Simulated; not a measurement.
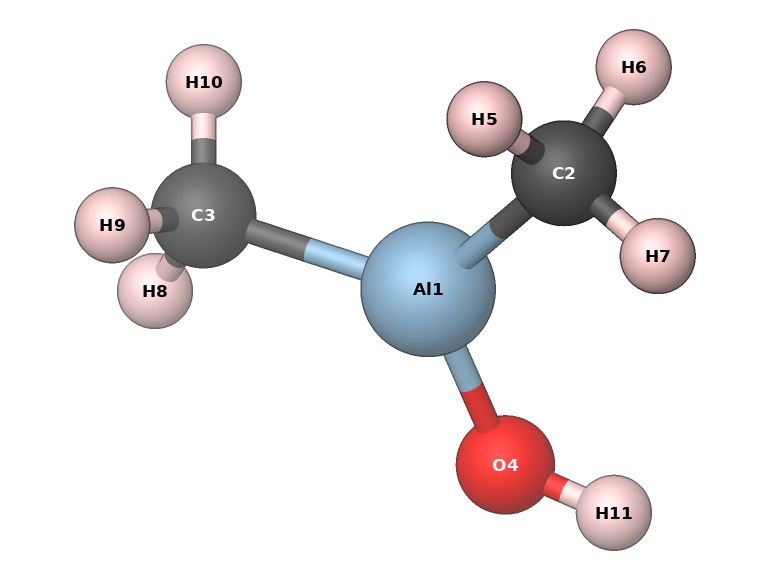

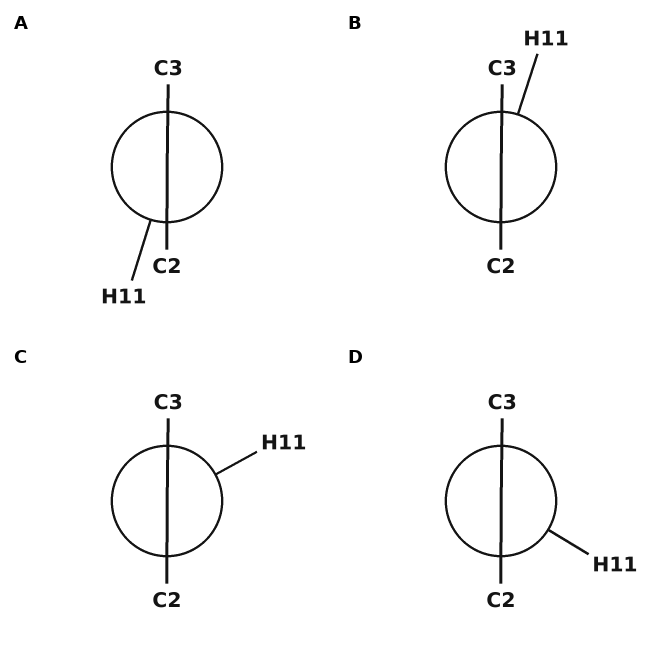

Distant atoms are faded towards the background colour. Bonds that would overlap in a projection are set slightly apart. The computed structure is the end point of a PBE0-D4/def2-TZVP optimisation.

**Which Newman projection shows the view along Al1–O4, with Al1 in front?**

A. The torsion angle C2–Al1–O4–H11 is 1°, synperiplanar (eclipsed).

The PBE0-D4/def2-TZVP relaxation behind this (11 atoms in its input) took 52 s on 3 threads of Intel Xeon at 2.3 GHz. The host was shared with other jobs. The program was a development build.
